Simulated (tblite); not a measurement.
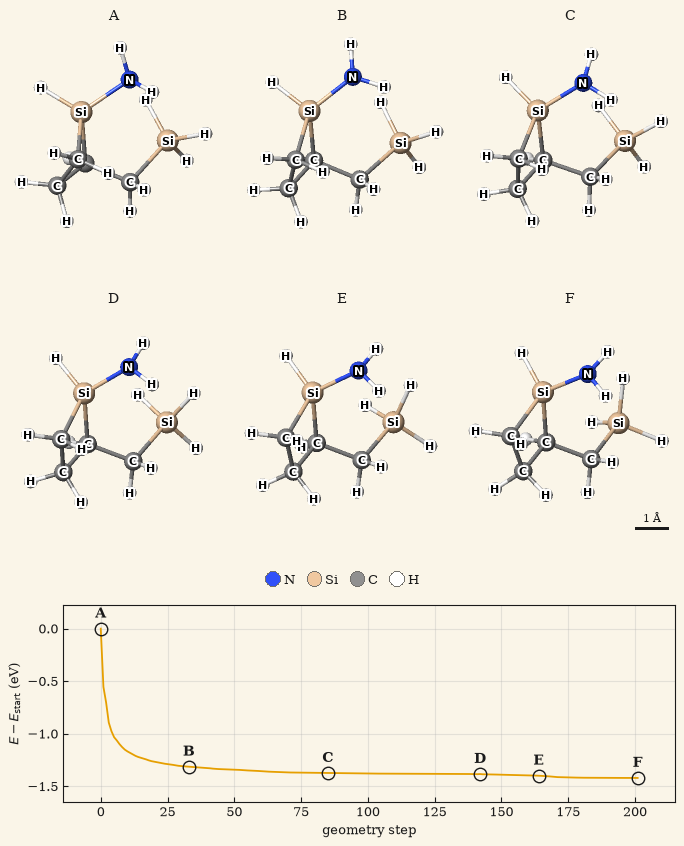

Frames of a relaxation of C$_{4}$H$_{13}$NSi$_{2}$, marked on the history of the run. The picture is a ball-and-stick view, seen at a tilt.

Method: GFN2-xTB geometry optimisation, gas phase in tblite. 

Question: Describe the path.

Answer: The atom that moves furthest after the best rigid fit is an H atom (2.07 Å). By element the largest moves are H 2.07 Å, N 1.17 Å, Si 0.76 Å, C 0.75 Å. Some distances before and after: Si–Si 3.320 → 3.829 Å, C–Si 1.843 → 1.925 Å, C–C 1.484 → 1.549 Å, H–N 1.069 → 1.007 Å. Bond angles that change, for instance: Si–N–H 108.0° → 118.8°, C–C–C 90.5° → 100.5°, N–Si–H 115.1° → 105.7°. Among other motions, torsion angles change about C–Si by about 65°, C–Si by about 45°, C–C by about 40°. The energy falls by 1.420 eV in 201 geometry steps. From step 0 to 33: an H atom moves most (0.57 Å), energy −1.314 eV. From step 33 to 85: an H atom moves most (0.54 Å), energy −0.061 eV. From step 85 to 142: an H atom moves most (0.49 Å), energy −0.009 eV. From step 142 to 164: an H atom moves most (0.49 Å), energy −0.016 eV. From step 164 to 201: an H atom moves most (0.65 Å), energy −0.021 eV.

```csv
step,"E − E(0), eV"
0,0.0000
1,-0.5547
2,-0.7018
3,-0.8934
4,-0.9755
5,-1.0329
6,-1.0634
7,-1.0980
8,-1.1267
9,-1.1510
10,-1.1681
20,-1.2657
30,-1.3074
40,-1.3271
50,-1.3412
60,-1.3559
70,-1.3680
80,-1.3712
90,-1.3758
100,-1.3787
111,-1.3801
121,-1.3807
131,-1.3813
141,-1.3847
151,-1.3902
161,-1.3967
171,-1.4125
181,-1.4184
191,-1.4198
201,-1.4204
```

A run of the GFN2-xTB geometry optimisation behind this (20 atoms in its input) took 3.5 s on one thread of Intel Xeon Platinum 8259CL, with a peak memory of 0.18 GiB. The host was shared with other jobs, which can slow a run.
